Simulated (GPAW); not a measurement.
# Where the electrons go in MnO

MnO (space group Fm3̄m, No. 225), a = 4.450 Å. The map shows the electron density less that of free, spherical, neutral atoms set at the same places, in a plane through a Mn atom and its nearest O neighbour. It comes from a density by PBE in GPAW (a 550 eV cutoff and 7 × 7 × 7 k-points). The cell and the atoms were relaxed with PBE first. The run is spin-polarised and started ferromagnetic. Red marks more electrons than in the free atoms, blue fewer; grey discs hide the 0.65 Å about each nucleus in or near the plane.

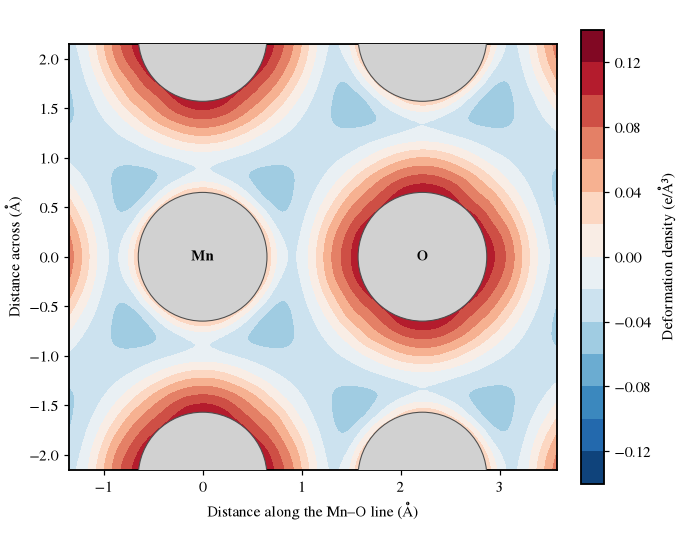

Mn and O are 2.23 Å apart. Halfway between them the deformation density is 0.011 e/Å³. Summed over the region nearest to each atom, the charges are O −0.26 e and Mn +0.26 e (positive: electrons lost). Charges counted in this way are much smaller than oxidation numbers. In the whole cell, more than half an ångström from the nuclei, the deformation density runs from −0.059 to 0.138 e/Å³.

Values given without a source come from calculations.

Run time: 21 s on 4 MPI ranks of Arm Neoverse N1, shared host (GPAW, SCF and density, PBE, spin-polarised, MnO, 2 atoms, k-mesh 7×7×7, cutoff 550 eV).
